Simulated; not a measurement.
# Bi3S: a trial structure relaxed

Aim: relax Bi3S from this start, anti-BiF3 (D0_3) type (Fm-3m, No. 225), and see where it ends.

Program: an electronic-structure code. Level of theory: DFT PBE, scalar-relativistic, plane waves, PAW. These are calculated values, not measurements.

1 further run of the same task is left out (it didn't finish).

**1. The structure to begin with**

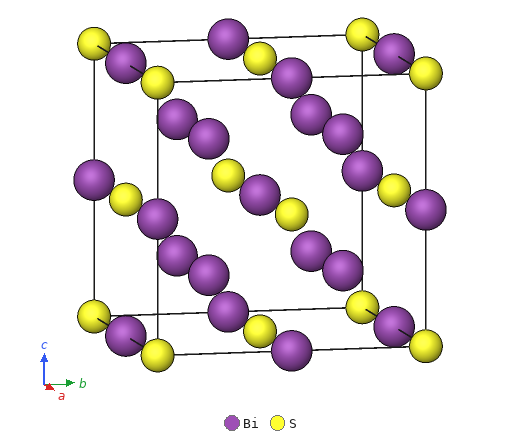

Start, viewed slightly off an axis; bismuth purple, sulfur yellow. Atoms on the faces are drawn again on the opposite ones. The cell drawn here is the conventional one.

As a file:

```xyz
4
Lattice="0.0000 4.0153 4.0153 4.0153 0.0000 4.0153 4.0153 4.0153 0.0000" Properties=species:S:1:pos:R:3 pbc="T T T"
Bi    4.0153    4.0153    4.0153
Bi    2.0076    2.0076    2.0076
Bi    6.0229    6.0229    6.0229
S     0.0000    0.0000    0.0000
```

**2. Probe: one point at the start**

The input, input.yaml:

```yaml
crystal:
  lattice:
    - [0.0, 4.0152857503, 4.0152857503]
    - [4.0152857503, 0.0, 4.0152857503]
    - [4.0152857503, 4.0152857503, 0.0]
  atoms:
    - { symbol: Bi, position: [0.5, 0.5, 0.5] }
    - { symbol: Bi, position: [0.25, 0.25, 0.25] }
    - { symbol: Bi, position: [0.75, 0.75, 0.75] }
    - { symbol: S, position: [0.0, 0.0, 0.0] }
basis:
  ecutwfc: 420
kpoints:
  mp_grid: { grid: [4, 4, 4] }
hamiltonian:
  xc: pbe
scf:
  occupations: { method: gaussian, width: 0.1 }
  lower_state_search: "off"
output:
  forces: true
  stress: true
  eigenvalues: true
```

Launch:

```console
dft run input.yaml --threads 1 --pin off --max-ram 2560MiB --backend cpu --events-out ev --progress --plain --runs-dir out
```

Output:

```text
[... 31 lines left out ...]
SCF 1 converged in 6 iterations: F = -38090.815114 eV  dr2 = 2.03e-8
SCF converged after 6 iterations
Free energy (F): -38090.815114 eV
Harris-Foulkes:  -38090.815114 eV  (|F-HF|=1.63e-8)
Internal energy: -38090.804630 eV  (E = F + TS)
E sigma→0 (E₀):  -38090.809872 eV
Entropy (-TS):   -0.010484 eV (-2.621 meV/atom)
Fermi energy:    8.461544 eV
--- Per-component energies (eV) ---
  E_band       = -361.804968
  E_kinetic    = 1001.071976
  E_local      = -4748.260598  (includes V_loc(G=0)·N_el)
  E_nonlocal   = 1709.381730
  E_hartree    = 1526.439687
  E_xc         = -545.903299
  E_vxc        = -513.201199  (∫ρ·V_xc dr)
  E_paw        = -32589.498075  (= ΣΔE_a)
  E_vpaw       = -863.683523  (= ΣTr[D̂ρ^β])
  E_aug_tail   = -0.001307  (compensation charges beyond the density's cutoff)
  E_ewald      = -4444.034745
  E_smearing   = -0.010484  (= −TS)
  E_closure    = 0.000000  (closes the sum)
  Σ components = -38090.815114   (vs F -38090.815114, Δ=0.00e0)
--- Forces (eV/Å), atoms counted from 1 ---
  atom   1  Bi     0.00000000    -0.00000000    -0.00000000
  atom   2  Bi    -0.00000000     0.00000000    -0.00000000
  atom   3  Bi     0.00000000     0.00000000    -0.00000000
  atom   4  S     -0.00000000     0.00000000     0.00000000
  max |Σ_I F_I| component: 1.16e-17 eV/Å
--- Stress (GPa, compression-positive) ---
       -6.936442       0.000000       0.000000
        0.000000      -6.936442       0.000000
       -0.000000       0.000000      -6.936442
  P = ⅓ Tr σ = -6.9364 GPa (-69.364 kbar)
--- Band table (eV; the first three rows and the last of 8) ---
  k-point 0: bands = ["-14.5356", "-14.5356", "-14.5136", "-14.5136", "-14.5136", "-14.5021", "-14.5021", "-14.5021", "-14.4823", "-14.4823", "-14.0280", "-14.0280", "-14.0280", "-14.0222", "-14.0222", "-4.2316", "-2.1318", "-1.2085", "-0.0156", "6.3879", "6.3879", "6.3879", "6.8689", "6.8689", "6.8689", "7.1624", "7.1624", "7.1624", "12.2399", "12.2399", "12.2399"]
  k-point 1: bands = ["-14.5272", "-14.5272", "-14.5157", "-14.5135", "-14.5135", "-14.5032", "-14.5032", "-14.4989", "-14.4897", "-14.4897", "-14.0299", "-14.0266", "-14.0266", "-14.0228", "-14.0228", "-3.8923", "-2.2578", "-1.4465", "-0.4502", "5.5955", "5.9172", "5.9172", "6.5512", "6.5512", "7.9418", "8.1653", "8.1653", "9.4603", "10.3844", "11.7703", "11.7703"]
  k-point 2: bands = ["-14.5137", "-14.5137", "-14.5099", "-14.5083", "-14.5083", "-14.5075", "-14.5075", "-14.5041", "-14.5041", "-14.5038", "-14.0317", "-14.0264", "-14.0264", "-14.0223", "-14.0223", "-3.1810", "-2.7797", "-1.6878", "-0.8638", "5.8681", "5.8681", "6.0524", "6.0524", "6.7587", "6.9766", "9.4163", "9.4163", "10.0491", "10.8655", "10.8655", "11.6316"]
  k-point 7: bands = ["-14.5223", "-14.5223", "-14.5112", "-14.5106", "-14.5106", "-14.5090", "-14.5090", "-14.4983", "-14.4937", "-14.4937", "-14.0288", "-14.0288", "-14.0251", "-14.0246", "-14.0219", "-2.8971", "-2.0461", "-2.0461", "-1.8739", "5.3303", "5.6348", "5.6466", "5.6466", "8.4464", "8.4464", "9.5193", "10.0944", "10.1087", "10.9944", "11.0903", "11.0903"]
```

It took 1.8 s on 1 thread of Intel Xeon Platinum 8488C (Sapphire Rapids), shared host; peak memory 0.4 GiB.

The probe gives pressure -6.9 GPa, largest force 0.00 eV/Å, gap on this mesh none (metal). Stress or forces are large, so a loose relaxation on a coarse mesh comes first.

**3. Rough relaxation on the coarse mesh**

Changes to input.yaml since step 2:

```diff
@@ -23 +23,6 @@
   eigenvalues: true
+relax:
+  adjacent_minimum: "off"
+  f_tol: 0.04
+  max_steps: 70
+  cell: { stress_tol: 0.4 }
```

Launch:

```console
dft run input.yaml --threads 1 --pin off --max-ram 2560MiB --backend cpu --events-out ev --progress --plain --runs-dir out
```

Output:

```text
Warning: RAYON_NUM_THREADS=1 ignored (pool sized by the plan → 1); use --threads N
Engine: dft, x86_64-unknown-linux-gnu
Pseudopotentials: kind: paw
Pseudopotential: Bi, paw, valence charge 15, recommended cutoff 420 eV (normal), Bi.paw
Pseudopotential: S, paw, valence charge 6, recommended cutoff 420 eV (normal), S.paw
Functional definition: PBE
  parameter kappa = 0.804
  parameter beta = 0.06672455060314922
  exchange = pbe_x(kappa = kappa, mu = beta*pi^2/3)
  correlation = pbe_c(beta = beta)
Crystal: 4 atoms, lattice volume = 129.473 Å³
Basis set: ecut = 420 eV, 2637 PW (Γ), exchange–correlation on 80×80×80 points (8 copies of the dense FFT grid, shifted against one another)
Bands: 31, of which v1, the nominal top of the filled ones, is band 26 counted from 1 (25 counted from 0)
Symmetry: 48 space group operations
Space group: Fm-3m (ITA 225), of the structure as read, at distance tolerance 5.1e-5 Å
k-points: 8 of 64
Non-local potential: Bi, projectors of the file, l = 0: 2, l = 1: 2, l = 2: 2, l = 3: 2
Non-local potential: S, projectors of the file, l = 0: 2, l = 1: 2, l = 2: 2
PAW form: soft (Blöchl's): semilocal exchange-correlation on the pseudo side does not see the compensation charge
PAW one-centre angular grid: Bi, 590 points (default); XC on 64 Gauss nodes
PAW one-centre angular grid: S, 110 points (default); XC on 64 Gauss nodes
Initial density: superposition of atomic densities (neutral atoms: chi_scale 0, normalization atom), corrected by the library's trained network
Initial wavefunctions: pseudopotential atomic-orbital guess
Functional: x = pbe(κ = 0.804, μ = 0.2195149727645171), c = pbe(β = 0.06672455060314922)
SCF iter   1: F=—  HF=-38090.816598 eV  |F-HF|=—  |Δ(HF+E_count)|=         —  Δρ=1.32e-3  dr2=6.04e-3  ethr=1.77e-3  ⟨swp⟩=8.1  Hψ=1142  notcnv=0
preconditioner: auto → Resta (q_TF=auto, 2.336 Å⁻¹)  ε∞=2.8  [insulator: Δε(μ)=0.335 eV  Ē_g=17.550 eV  σ=0.100 eV  W_gap=0.59  n_scr=26 (ndim 8)  ℏωp=23.3 eV  f_vac=0.000  D(μ)=2.10/eV (n_scr^D=14)  ε∞_Penn≈2.8]
SCF iter   2: F=—  HF=-38090.815074 eV  |F-HF|=—  |Δ(HF+E_count)|=   1.52e-3  Δρ=7.51e-4  dr2=1.62e-3  ethr=1.18e-5  ⟨swp⟩=2.2  Hψ=430  notcnv=0
SCF iter   3: F=—  HF=-38090.815126 eV  |F-HF|=—  |Δ(HF+E_count)|=   5.15e-5  Δρ=2.18e-4  dr2=3.91e-5  ethr=3.17e-6  ⟨swp⟩=2.4  Hψ=363  notcnv=0
SCF iter   4: F=—  HF=-38090.815111 eV  |F-HF|=—  |Δ(HF+E_count)|=   1.47e-5  Δρ=7.47e-5  dr2=5.06e-6  ethr=7.66e-8  ⟨swp⟩=2.0  Hψ=416  notcnv=0
SCF iter   5: F=—  HF=-38090.815114 eV  |F-HF|=—  |Δ(HF+E_count)|=   2.71e-6  Δρ=1.97e-5  dr2=3.90e-7  ethr=9.92e-9  ⟨swp⟩=2.0  Hψ=448  notcnv=0
SCF iter   6: F=-38090.815114 eV  HF=-38090.815114 eV  |F-HF|=1.63e-8  |Δ(HF+E_count)|=   8.32e-8  Δρ=4.87e-6  dr2=2.03e-8  ethr=1.96e-10  ⟨swp⟩=8.0  Hψ=1140  notcnv=0
SCF 1 converged in 6 iterations: F = -38090.815114 eV  dr2 = 2.03e-8
relax step   1: F+E_penalty+E_count = -38090.81511372 eV  Δ(F+E_penalty+E_count) = +0.000e0 eV  max|allowed force component| = 7.517e-18 eV/Å  Δτ_max = 0.0000 Å  P = -6.936 GPa  Ω = 129.473 Å³  (6 SCF iters, dr2 threshold 1.00e-7 eV, accepted)
Crystal: 4 atoms, lattice volume = 111.446 Å³
Basis set: ecut = 420 eV, 2109 PW (Γ), exchange–correlation on 80×80×80 points (8 copies of the dense FFT grid, shifted against one another)
Initial density: handed on by an earlier stage of this run
Initial wavefunctions: those handed on with the density
iter 1 solved again at ethr=1.69e-5 eV; its pass at ethr=3.10e-3 eV (dr2=8.64e-3 eV) is discarded
SCF iter   1: F=—  HF=-38091.319199 eV  |F-HF|=—  |Δ(HF+E_count)|=         —  Δρ=2.08e-3  dr2=7.63e-3  ethr=1.69e-5  ⟨swp⟩=3.2  Hψ=1572  notcnv=0
preconditioner: auto → Resta (q_TF=auto, 2.395 Å⁻¹)  ε∞=2.9  [insulator: Δε(μ)=0.473 eV  Ē_g=18.102 eV  σ=0.100 eV  W_gap=0.58  n_scr=26 (ndim 8)  ℏωp=25.1 eV  f_vac=0.000  D(μ)=2.07/eV (n_scr^D=14)  ε∞_Penn≈2.9]
SCF iter   2: F=—  HF=-38091.317962 eV  |F-HF|=—  |Δ(HF+E_count)|=   1.24e-3  Δρ=1.25e-3  dr2=2.37e-3  ethr=1.50e-5  ⟨swp⟩=1.0  Hψ=248  notcnv=0
SCF iter   3: F=—  HF=-38091.317628 eV  |F-HF|=—  |Δ(HF+E_count)|=   3.34e-4  Δρ=2.08e-4  dr2=5.48e-5  ethr=4.65e-6  ⟨swp⟩=1.8  Hψ=275  notcnv=0
SCF iter   4: F=—  HF=-38091.317686 eV  |F-HF|=—  |Δ(HF+E_count)|=   5.82e-5  Δρ=6.21e-5  dr2=5.20e-6  ethr=1.08e-7  ⟨swp⟩=2.0  Hψ=453  notcnv=0
iter 5 did not close the SCF: its close was put off for the readings that it lacked (scf_convergence_deferred on its scf_iter line)
SCF iter   5: F=-38091.317687 eV  HF=-38091.317687 eV  |F-HF|=1.64e-7  |Δ(HF+E_count)|=   1.05e-6  Δρ=1.48e-5  dr2=2.66e-7  ethr=1.02e-8  ⟨swp⟩=2.0  Hψ=335  notcnv=0
SCF iter   6: F=-38091.317687 eV  HF=-38091.317687 eV  |F-HF|=1.27e-8  |Δ(HF+E_count)|=   7.25e-8  Δρ=4.61e-6  dr2=2.82e-8  ethr=5.22e-10  ⟨swp⟩=3.2  Hψ=1022  notcnv=0
SCF 2 converged in 6 iterations: F = -38091.317687 eV  dr2 = 2.82e-8
relax step   2: F+E_penalty+E_count = -38091.31768730 eV  Δ(F+E_penalty+E_count) = -5.026e-1 eV  max|allowed force component| = 4.163e-17 eV/Å  Δτ_max = 0.0000 Å  P = -0.994 GPa  Ω = 111.446 Å³  energy of the carried Pulay correction = +3.023e-3 eV  (6 SCF iters, dr2 threshold 4.00e-7 eV, accepted)
Crystal: 4 atoms, lattice volume = 108.914 Å³
iter 1 solved again at ethr=4.90e-7 eV; its pass at ethr=3.10e-3 eV (dr2=2.50e-4 eV) is discarded
SCF iter   1: F=—  HF=-38091.323144 eV  |F-HF|=—  |Δ(HF+E_count)|=         —  Δρ=3.55e-4  dr2=1.77e-4  ethr=4.90e-7  ⟨swp⟩=3.1  Hψ=1540  notcnv=0
preconditioner: auto → Resta (q_TF=auto, 2.404 Å⁻¹)  ε∞=3.0  [insulator: Δε(μ)=0.501 eV  Ē_g=18.173 eV  σ=0.100 eV  W_gap=0.58  n_scr=26 (ndim 8)  ℏωp=25.4 eV  f_vac=0.000  D(μ)=2.07/eV (n_scr^D=14)  ε∞_Penn≈3.0]
SCF iter   2: F=—  HF=-38091.323126 eV  |F-HF|=—  |Δ(HF+E_count)|=   1.82e-5  Δρ=2.16e-4  dr2=6.08e-5  ethr=3.48e-7  ⟨swp⟩=1.0  Hψ=248  notcnv=0
SCF iter   3: F=—  HF=-38091.323121 eV  |F-HF|=—  |Δ(HF+E_count)|=   5.34e-6  Δρ=2.85e-5  dr2=8.66e-7  ethr=1.19e-7  ⟨swp⟩=2.2  Hψ=320  notcnv=0
iter 4 did not close the SCF: its close was put off for the readings that it lacked (scf_convergence_deferred on its scf_iter line)
SCF iter   4: F=-38091.323121 eV  HF=-38091.323121 eV  |F-HF|=1.06e-8  |Δ(HF+E_count)|=   1.29e-7  Δρ=8.19e-6  dr2=6.52e-8  ethr=1.70e-9  ⟨swp⟩=2.5  Hψ=444  notcnv=0
iter 5 did not close the SCF: its close was put off for the readings that it lacked (scf_convergence_deferred on its scf_iter line)
SCF iter   5: F=-38091.323121 eV  HF=-38091.323121 eV  |F-HF|=3.71e-10  |Δ(HF+E_count)|=   2.89e-8  Δρ=1.20e-6  dr2=1.16e-9  ethr=1.28e-10  ⟨swp⟩=2.0  Hψ=335  notcnv=0
SCF iter   6: F=-38091.323121 eV  HF=-38091.323121 eV  |F-HF|=2.18e-11  |Δ(HF+E_count)|=  3.64e-11  Δρ=3.45e-7  dr2=1.25e-10  ethr=2.27e-12  ⟨swp⟩=1.0  Hψ=735  notcnv=0
SCF 3 converged in 6 iterations: F = -38091.323121 eV  dr2 = 1.25e-10
relax step   3: F+E_penalty+E_count = -38091.32312074 eV  Δ(F+E_penalty+E_count) = -5.433e-3 eV  max|allowed force component| = 7.633e-17 eV/Å  Δτ_max = 0.0000 Å  P = +0.395 GPa  Ω = 108.914 Å³  energy of the carried Pulay correction = +3.484e-3 eV  (6 SCF iters, dr2 threshold 4.00e-7 eV, accepted)
Basis set: ecut = 420 eV, 2109 PW (Γ), exchange–correlation on 72×72×72 points (8 copies of the dense FFT grid, shifted against one another)
Initial wavefunctions: pseudopotential atomic-orbital guess (no wavefunctions were taken with the density)
iter 1 solved again at ethr=1.25e-7 eV; its pass at ethr=3.10e-3 eV (dr2=6.38e-5 eV) is discarded
SCF iter   1: F=—  HF=-38091.319777 eV  |F-HF|=—  |Δ(HF+E_count)|=         —  Δρ=2.12e-4  dr2=9.01e-6  ethr=1.25e-7  ⟨swp⟩=3.2  Hψ=1892  notcnv=0
preconditioner: auto → Resta (q_TF=auto, 2.404 Å⁻¹)  ε∞=3.0  [insulator: Δε(μ)=0.501 eV  Ē_g=18.171 eV  σ=0.100 eV  W_gap=0.58  n_scr=26 (ndim 8)  ℏωp=25.4 eV  f_vac=0.000  D(μ)=2.07/eV (n_scr^D=14)  ε∞_Penn≈3.0]
SCF iter   2: F=—  HF=-38091.319740 eV  |F-HF|=—  |Δ(HF+E_count)|=   3.70e-5  Δρ=1.06e-4  dr2=1.98e-6  ethr=1.77e-8  ⟨swp⟩=2.4  Hψ=456  notcnv=0
SCF iter   3: F=—  HF=-38091.319735 eV  |F-HF|=—  |Δ(HF+E_count)|=   5.11e-6  Δρ=1.35e-5  dr2=3.63e-8  ethr=3.87e-9  ⟨swp⟩=3.0  Hψ=476  notcnv=0
iter 4 did not close the SCF: its close was put off for the readings that it lacked (scf_convergence_deferred on its scf_iter line)
SCF iter   4: F=-38091.319735 eV  HF=-38091.319735 eV  |F-HF|=1.46e-10  |Δ(HF+E_count)|=   5.34e-8  Δρ=9.59e-7  dr2=6.70e-10  ethr=7.12e-11  ⟨swp⟩=2.0  Hψ=332  notcnv=0
iter 5 did not close the SCF: its close was put off for the readings that it lacked (scf_convergence_deferred on its scf_iter line)
SCF iter   5: F=-38091.319735 eV  HF=-38091.319735 eV  |F-HF|=1.46e-11  |Δ(HF+E_count)|=  5.09e-11  Δρ=9.87e-8  dr2=1.26e-11  ethr=1.31e-12  ⟨swp⟩=2.8  Hψ=368  notcnv=0
SCF iter   6: F=-38091.319735 eV  HF=-38091.319735 eV  |F-HF|=1.46e-11  |Δ(HF+E_count)|=  1.46e-11  Δρ=1.54e-8  dr2=2.59e-13  ethr=1.00e-12  ⟨swp⟩=1.9  Hψ=560  notcnv=0
SCF 4 converged in 6 iterations: F = -38091.319735 eV  dr2 = 2.59e-13
relax step   4: F+E_penalty+E_count = -38091.31973462 eV  Δ(F+E_penalty+E_count) = +3.386e-3 eV  max|allowed force component| = 8.674e-17 eV/Å  Δτ_max = 0.0000 Å  P = +0.387 GPa  Ω = 108.914 Å³  stress off target by 3.87e-1 GPa  SCF on the basis re-selected at this cell (its energy is not comparable with the rows above)  (6 SCF iters)
basis re-selected at this cell: Δ(F+E_penalty+E_count) = +3.386e-3 eV, ΔP = -0.008 GPa vs the last step (what re-selecting the basis moved, of the pressure what is left beyond the Pulay correction that the steps carried, after the strain that the cell walked since its last selection, with what the two solves' SCF thresholds leave and, on support functions, any second-order correction that the steps lacked; it is no measure of the basis error at this ecutwfc). The dense FFT grid was sized anew with the basis: this SCF ran on 36×36×36 points, the steps before it on 40×40×40, so part of this shift can come from that change (see relax.cell in the input reference). This SCF's stress stands 3.87e-1 GPa from its target on what of the cell is left free (relax.cell.stress_tol is 4.00e-1 GPa) and its largest allowed force component is 8.67e-17 eV/Å (relax.f_tol is 4.00e-2 eV/Å): within both
SCF converged after 6 iterations
Free energy (F): -38091.319735 eV
Harris-Foulkes:  -38091.319735 eV  (|F-HF|=1.46e-11)
Internal energy: -38091.309382 eV  (E = F + TS)
E sigma→0 (E₀):  -38091.314558 eV
Entropy (-TS):   -0.010353 eV (-2.588 meV/atom)
Fermi energy:    11.023621 eV
--- Per-component energies (eV) ---
  E_band       = -239.411205
  E_kinetic    = 1010.404036
  E_local      = -4350.559333  (includes V_loc(G=0)·N_el)
  E_nonlocal   = 1709.878296
  E_hartree    = 1386.958070
  E_xc         = -550.870730
  E_vxc        = -519.978195  (∫ρ·V_xc dr)
  E_paw        = -32589.407550  (= ΣΔE_a)
  E_vpaw       = -863.070841  (= ΣTr[D̂ρ^β])
  E_aug_tail   = -0.001292  (compensation charges beyond the density's cutoff)
  E_ewald      = -4707.710879
  E_smearing   = -0.010353  (= −TS)
  E_closure    = -0.000000  (closes the sum)
  Σ components = -38091.319735   (vs F -38091.319735, Δ=0.00e0)
--- Forces (eV/Å), atoms counted from 1 ---
  atom   1  Bi    -0.00000000     0.00000000     0.00000000
  atom   2  Bi     0.00000000    -0.00000000    -0.00000000
  atom   3  Bi    -0.00000000     0.00000000     0.00000000
  atom   4  S      0.00000000    -0.00000000     0.00000000
  max |Σ_I F_I| component: 4.63e-18 eV/Å
--- Stress (GPa, compression-positive) ---
        0.386593      -0.000000       0.000000
       -0.000000       0.386593      -0.000000
        0.000000      -0.000000       0.386593
  P = ⅓ Tr σ = 0.3866 GPa (3.866 kbar)
--- Band table (eV; the first three rows and the last of 8) ---
  k-point 0: bands = ["-11.9944", "-11.9944", "-11.9533", "-11.9533", "-11.9533", "-11.9391", "-11.9391", "-11.9391", "-11.8839", "-11.8839", "-11.5096", "-11.5096", "-11.5096", "-11.5024", "-11.5024", "-2.7570", "0.2712", "1.5177", "3.1079", "8.3536", "8.3536", "8.3536", "8.9561", "8.9561", "8.9561", "9.4037", "9.4037", "9.4037", "15.2628", "15.2628", "15.7997"]
  k-point 1: bands = ["-11.9763", "-11.9763", "-11.9651", "-11.9604", "-11.9604", "-11.9357", "-11.9357", "-11.9229", "-11.8990", "-11.8990", "-11.5167", "-11.5085", "-11.5085", "-11.5014", "-11.5014", "-2.3185", "0.0453", "1.1238", "2.4202", "7.5703", "7.8049", "7.8049", "8.6227", "8.6227", "10.4735", "10.5237", "10.5237", "12.3019", "13.4558", "15.0473", "15.0473"]
  k-point 2: bands = ["-11.9667", "-11.9667", "-11.9531", "-11.9383", "-11.9383", "-11.9348", "-11.9348", "-11.9326", "-11.9320", "-11.9320", "-11.5218", "-11.5125", "-11.5125", "-11.4956", "-11.4956", "-1.2880", "-0.9105", "0.7983", "1.8474", "7.7456", "7.7456", "8.0127", "8.0127", "9.1416", "9.5273", "12.1616", "12.1616", "13.2211", "13.6593", "13.6593", "15.0510"]
  k-point 7: bands = ["-11.9678", "-11.9678", "-11.9628", "-11.9500", "-11.9495", "-11.9482", "-11.9482", "-11.9204", "-11.9070", "-11.9070", "-11.5133", "-11.5118", "-11.5118", "-11.5109", "-11.4900", "-0.8217", "0.1606", "0.1606", "0.2345", "7.2930", "7.6392", "7.7105", "7.7105", "11.0087", "11.0087", "12.4737", "12.9873", "13.0958", "13.9182", "14.1903", "14.1903"]
--- Relaxed structure (3 steps of the walk, 3 accepted, 1 SCFs on fresh bases) ---
  F+E_penalty+E_count = -38091.31973462 eV   max|allowed force component| = 8.674e-17 eV/Å   (the final SCF, on the basis selected at the relaxed cell)
  cell:  # Å, volume = 108.9137 Å³
    - [-2.038148813158236e-34, 3.790391942869098, 3.7903919428690975]
    - [3.790391942869098, -7.57936589893219e-34, 3.7903919428690975]
    - [3.790391942869098, 3.790391942869098, 2.6113781668589895e-34]
  atoms:
    - { symbol: Bi, position: [0.5000000000000001, 0.5000000000000001, 0.4999999999999999] }
    - { symbol: Bi, position: [0.25000000000000006, 0.25000000000000006, 0.24999999999999994] }
    - { symbol: Bi, position: [0.7500000000000001, 0.7500000000000001, 0.7499999999999999] }
    - { symbol: S, position: [-5.777028908713e-36, 8.275203571940244e-36, 3.0696321174404754e-35] }
```

Run time: 8.3 s. Hardware: 1 thread of Intel Xeon Platinum 8488C (Sapphire Rapids), shared host; peak memory 0.42 GiB.

Relaxation path:

```csv
step,E - E(step 1) (eV/cell),largest force component (eV/Å),pressure (GPa),volume (Å³)
1,0.0000,0.0000,-6.94,129.47
2,-0.5026,0.0000,-0.99,111.45
3,-0.5080,0.0000,0.39,108.91
4,-0.5046,0.0000,0.39,108.91
```

Step 1 is the start. Step 4 repeats the geometry before it on a plane-wave basis chosen anew for that cell, so its energy need not be comparable with the rows above.

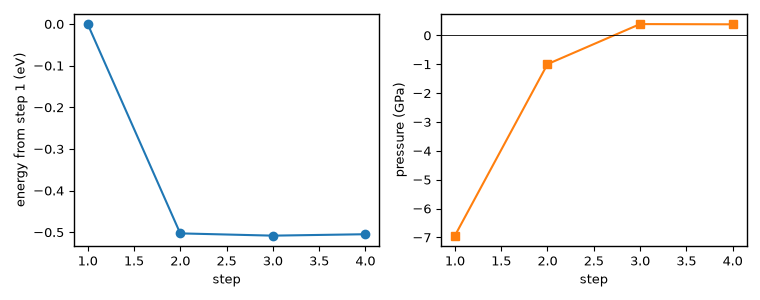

Energy and pressure along the relaxation.

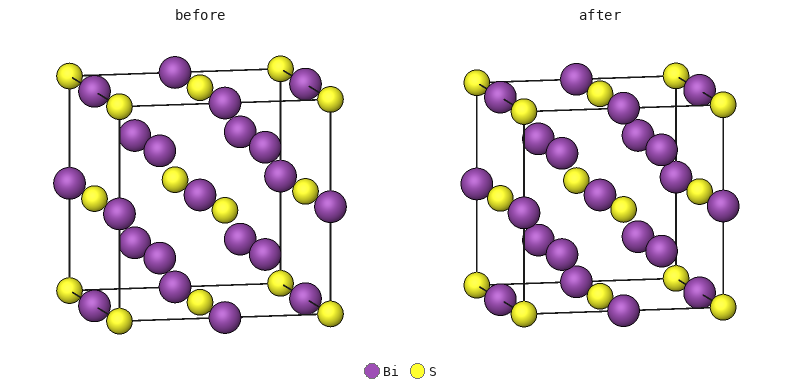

Before and after, at one scale.

Lengths and angles in the start's conventional setting:

|  | before | after | change |
| --- | --- | --- | --- |
| a (Å) | 8.031 | 7.581 | -5.6 % |
| b (Å) | 8.031 | 7.581 | -5.6 % |
| c (Å) | 8.031 | 7.581 | -5.6 % |
| volume (Å³/atom) | 32.37 | 27.23 | -15.9 % |
| shortest distance (Å) | 3.477 | 3.283 | -5.6 % |
| space group (0.01 Å) | Fm-3m | Fm-3m | same |

Forces and stress were held to the start's 48 operations: a distortion of lower symmetry was not tested.

(Part 1 of 2 ends here.)
